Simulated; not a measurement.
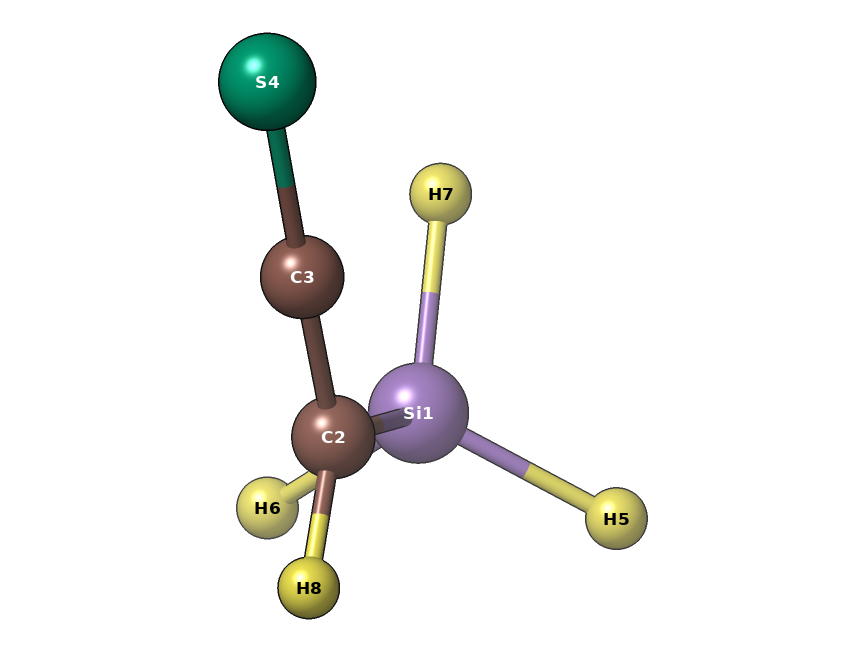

Si1 lies behind C2. The molecule seen a little off the C2–Si1 bond, C2 in front. Depth is shown by fading: the farther an atom, the more it takes the colour of the background. Computed geometry: PBE-D4/def2-SVP optimisation. No frequency run is at hand to confirm it as a minimum.

What is the torsion angle C3–C2–Si1–H5? The sign is positive where the front bond must turn clockwise to cover the back bond.

121°, anticlinal.

Timing: the run behind this (8 atoms in its input) took 9.5 s of wall time on 2 threads of Intel Xeon 6975P-C. The host was shared, so the time is rough. The program was a development build.
